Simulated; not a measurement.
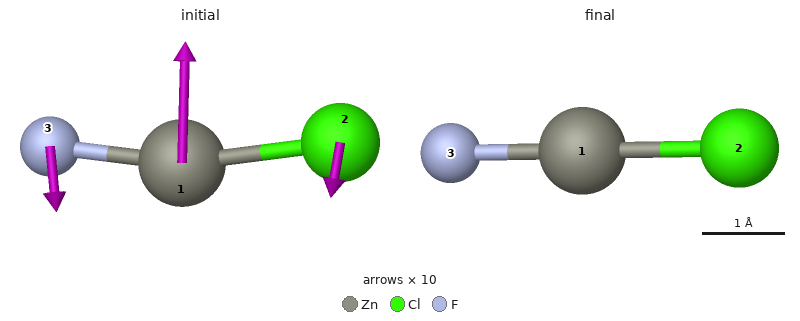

The structure of ZnClF before (left) and after (right) a relaxation, at one scale. The purple arrows give the displacements, 10 times their true length.

Style: ball-and-stick. Shown at a tilt.

Method: RKS PBE0-D4/def2-TZVP. (force threshold 0.005 eV/Å; at most 200 steps)

Describe what moved and what it gained.

Answer. Over 4 geometry steps the energy falls by 1.25 kcal/mol. Largest force component: 0.4 eV/Å at the start, 0.0007 eV/Å at the end. The atom that moves furthest after the best rigid fit is Zn1 (0.15 Å). By element the largest moves are Zn 0.15 Å, F 0.08 Å, Cl 0.07 Å. Among the contacts that change: Zn1–Cl2 2.102 → 2.073 Å, Zn1–F3 1.759 → 1.739 Å. Bond angles that change, for instance: Cl2–Zn1–F3 166.5° → 180.0°.

Cost: the PBE0-D4/def2-TZVP relaxation behind this (3 atoms in its input) took 4.7 s of wall time on 4 threads of AMD EPYC 7R13. The host was shared, and the program was a development build.
